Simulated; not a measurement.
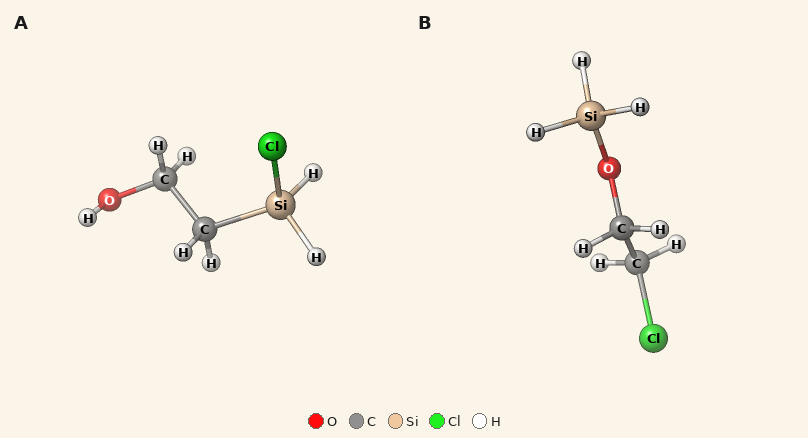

Distant atoms are faded towards the background colour. Computed geometry: PBE0-D4/def2-TZVP optimisation. No frequency run is at hand to confirm it as a minimum.

Q: Can A be turned into B by a rotation alone?

A: No. They are constitutional isomers of C2H7ClOSi: A is OCC[SiH2]Cl, B is [SiH3]OCCCl

Cost: of two timed runs behind this (PBE0-D4/def2-TZVP relaxation), the shorter took 22 s of wall time and the longer 24 s, on 4 threads of Arm Neoverse V1 or Arm Neoverse V2. Shared hosts; development build.
